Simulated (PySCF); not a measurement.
Run report: C$_{5}$H$_{7}$FO, NMR shielding calculation

- system: C$_{5}$H$_{7}$FO
- method: GIAO PBE0/ANO-RCC-VDZP NMR shielding, non-relativistic, gas phase (PySCF 2.14.0)

The geometry comes from this level: GFN2-xTB. Figures and captions count atoms from 1; the log counts them from 0 in places.

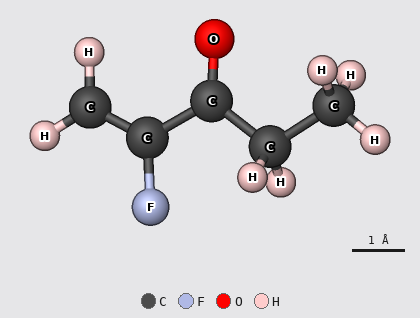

The structure as given in the input (ball-and-stick view, seen at a tilt). Bond lengths as drawn: C–C 1.33 to 1.52 Å, C–F 1.35 Å, C–H 1.07 to 1.09 Å and C–O 1.21 Å.

**The input**
```
{"job": {"kind": "nmr", "xc": "PBE0", "basis": "ANO-RCC-VDZP", "pop": true}, "charge": 0, "multiplicity": 1}
C     -2.751872    -0.134113     0.110738
C     -1.519746     0.206642     0.460711
F     -1.304871     0.983238     1.546797
C     -0.290472    -0.210761    -0.271404
O     -0.366527    -0.906089    -1.256016
C      1.000948     0.298753     0.313798
C      2.210978    -0.166301    -0.482226
H     -2.892009    -0.751980    -0.757192
H     -3.615420     0.186526     0.665501
H      1.059300    -0.043826     1.351227
H      0.948357     1.391138     0.345503
H      2.251182    -1.252571    -0.501206
H      2.141634     0.185017    -1.508709
H      3.127841     0.213854    -0.039688
```

The first line tells a small driver script what to run in PySCF; the rest is the geometry in Å.

Hardware: 1 CPU thread, shared host.

Launch command:
```bash
OMP_NUM_THREADS=1 python <driver script> task.json out
```

**Log**
```
coarse grid: 11944 points
cycle   1  E = -369.3298348141  dE =  9.870e-01  |g| = 8.811e-01  |ddm| = 5.122e+00
cycle   2  E = -368.8160619795  dE =  5.138e-01  |g| = 1.836e+00  |ddm| = 2.293e+00
cycle   3  E = -369.4833047825  dE = -6.672e-01  |g| = 1.943e-01  |ddm| = 1.709e+00
cycle   4  E = -369.4906314043  dE = -7.327e-03  |g| = 8.090e-02  |ddm| = 2.375e-01
cycle   5  E = -369.4917848790  dE = -1.153e-03  |g| = 2.319e-02  |ddm| = 7.204e-02
cycle   6  E = -369.4919021046  dE = -1.172e-04  |g| = 5.625e-03  |ddm| = 2.314e-02
cycle   7  E = -369.4919082465  dE = -6.142e-06  |g| = 1.757e-03  |ddm| = 5.510e-03
final grid: 116456 points
cycle   8  E = -369.4889710441  dE = -2.396e-05  |g| = 1.196e-02  |ddm| = 3.832e-02
cycle   9  E = -369.4888924951  dE =  7.855e-05  |g| = 2.318e-02  |ddm| = 2.948e-02
cycle  10  E = -369.4890010439  dE = -1.085e-04  |g| = 2.417e-03  |ddm| = 2.020e-02
cycle  11  E = -369.4890023560  dE = -1.312e-06  |g| = 2.234e-04  |ddm| = 2.087e-03
cycle  12  E = -369.4890023632  dE = -7.187e-09  |g| = 1.396e-04  |ddm| = 2.966e-04
cycle  13  E = -369.4890023666  dE = -3.437e-09  |g| = 3.515e-05  |ddm| = 1.284e-04
cycle  14  E = -369.4890023669  dE = -2.673e-10  |g| = 1.247e-05  |ddm| = 4.533e-05
```

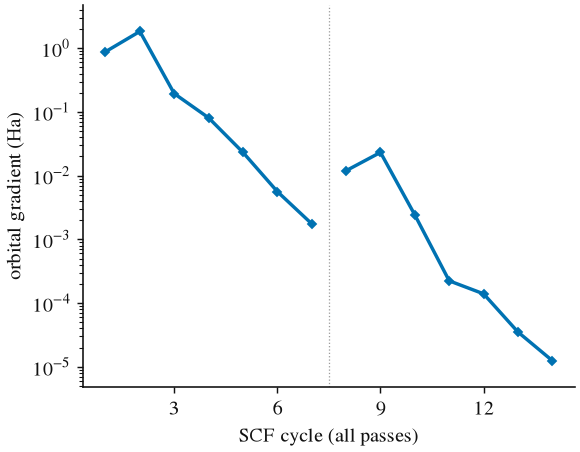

Convergence of the self-consistent field: orbital gradient against the SCF cycle. The dotted line marks the change from a coarse to the final integration grid. The first 7 cycles use a coarse grid, the final grid takes over at cycle 8, and the field converges after 14 cycles in all.

```
converged SCF energy = -369.4890023669

GIAO shielding tensors (ppm)
atom      isotropic    diamagn.    paramagn.     s11        s22        s33       span
  0 C       88.271     250.417    -162.146     -3.453     87.415    180.850    184.303
  1 C       22.857     249.249    -226.393    -73.359     69.575     72.354    145.714
  2 F      318.093     471.505    -153.411    234.046    327.903    392.332    158.286
  3 C       -8.725     248.965    -257.689   -100.871    -23.522     98.218    199.089
  4 O     -263.418     401.565    -664.983   -839.603   -351.901    401.251   1240.854
  5 C      154.704     245.619     -90.914    131.261    155.887    176.965     45.704
  6 C      182.659     237.926     -55.268    180.225    180.652    187.099      6.874
  7 H       25.650      32.686      -7.036     23.882     24.516     28.551      4.669
  8 H       26.543      30.213      -3.670     24.449     25.763     29.417      4.968
  9 H       28.975      31.583      -2.608     24.057     29.719     33.148      9.091
 10 H       28.977      31.576      -2.599     24.064     29.721     33.146      9.082
 11 H       30.626      29.481       1.145     26.775     28.442     36.660      9.885
 12 H       30.625      29.477       1.148     26.774     28.440     36.662      9.887
 13 H       30.880      27.823       3.057     26.226     28.953     37.461     11.235
```

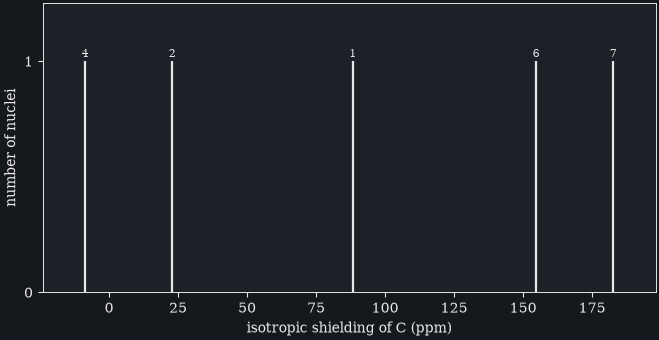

Isotropic shieldings of the carbon nuclei in this fixed geometry, labelled by atom number; shielding grows to the right, so chemical shift grows to the left. The least shielded is C4 (−8.7 ppm), the most shielded C7 (182.7 ppm).

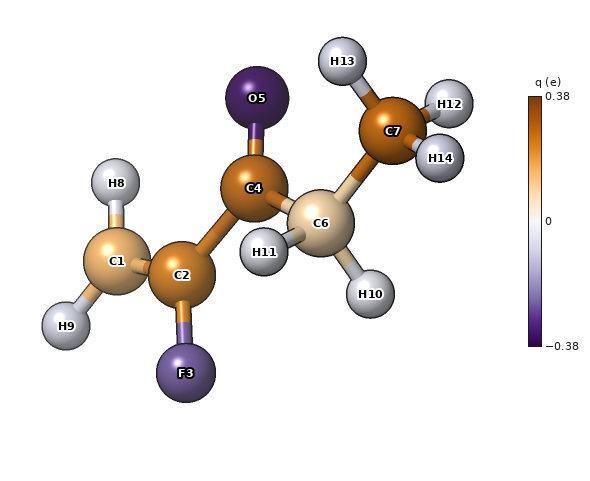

Mulliken charges, as the colour of each atom (ball-and-stick view, seen at a tilt; atoms are numbered from 1 in the order of the input). By element: C +0.09 to +0.28, F −0.26, O −0.36 and H −0.08 to −0.04 e.

**Results in brief**

```json
{"quantity": "outcome", "value": "converged"}
{"quantity": "total energy", "value": "−369.489002 hartree"}
{"quantity": "HOMO", "value": "−7.68 eV"}
{"quantity": "LUMO", "value": "−1.78 eV"}
{"quantity": "dipole moment", "value": "1.19 D"}
{"quantity": "isotropic shielding, C", "value": "−8.7 to 182.7 ppm"}
{"quantity": "isotropic shielding, F", "value": "318.1 ppm"}
{"quantity": "isotropic shielding, O", "value": "−263.4 ppm"}
{"quantity": "isotropic shielding, H", "value": "25.6 to 30.9 ppm"}
{"quantity": "wall time", "value": "87 s"}
{"quantity": "peak memory", "value": "1 GiB"}
```

**Remarks**

Settings chosen away from the usual ones: PBE0/ANO-RCC-VDZP.
